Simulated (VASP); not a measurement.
# Electron bands of InS bilayer

InS bilayer, a = 3.893 Å in the plane. These bands were calculated in VASP with the PBE functional (a plane-wave cutoff of 350 eV and 9 × 9 × 1 k-points). Dots are the computed points. Zero is the top of the valence band.

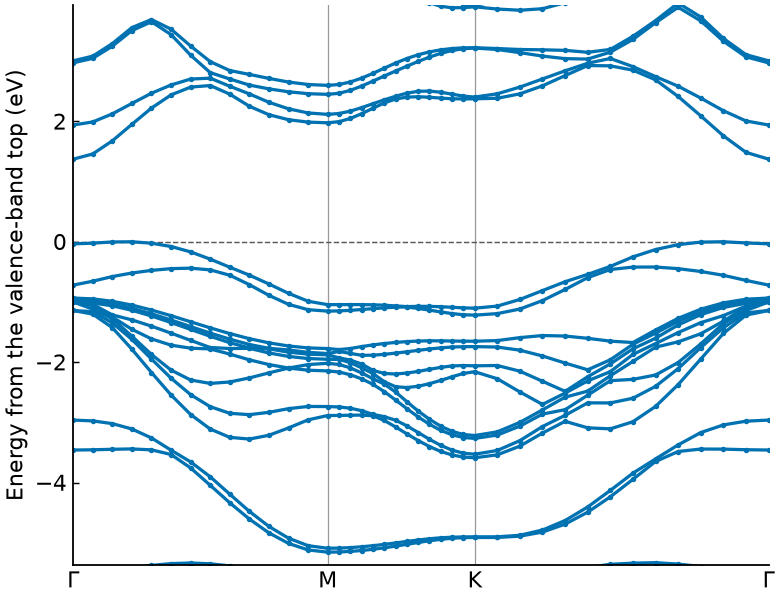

On the lines shown, the highest filled state is between Γ and K (about 15 % of the way from Γ), the lowest empty one at Γ. That makes an indirect gap of 1.37 eV. Vertical transitions start at 1.41 eV, at Γ. The uppermost set of filled bands, 12 in number, spans 5.2 eV on these lines. Gaps from PBE tend to fall short of measured ones, often by a third or more. Spin–orbit coupling is left out.

Cost of the run (VASP, SCF and bands, PBE+D3(BJ), InS, 8 atoms, k-mesh 9×9×1, cutoff 350 eV): 37 s of wall time on 4 MPI ranks of Intel Xeon 6975P-C (Granite Rapids), shared host.
